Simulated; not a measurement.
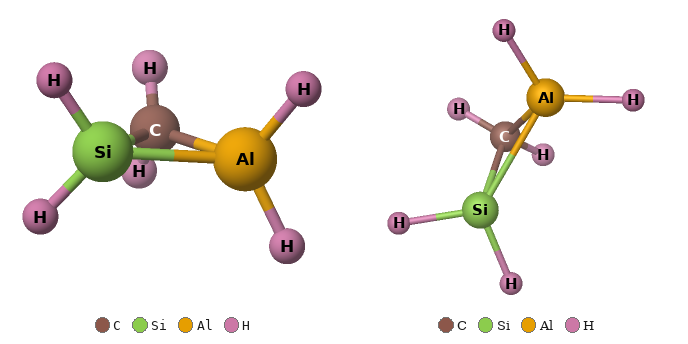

Figure made from data computed with an electronic-structure code.

The same structure drawn twice, from different directions.

State: charge −1, singlet.

What does the picture show?

It has 9 atoms: 1 carbon, 6 hydrogen, 1 aluminium and 1 silicon (CH₆AlSi⁻). The point group is Cs.

Time and hardware: the PBE0-D4/def2-TZVPD relaxation behind this (9 atoms in its input) took 82 s of wall time on 2 threads of Arm Neoverse V2. The host was shared, so the time is rough. The program was a development build.
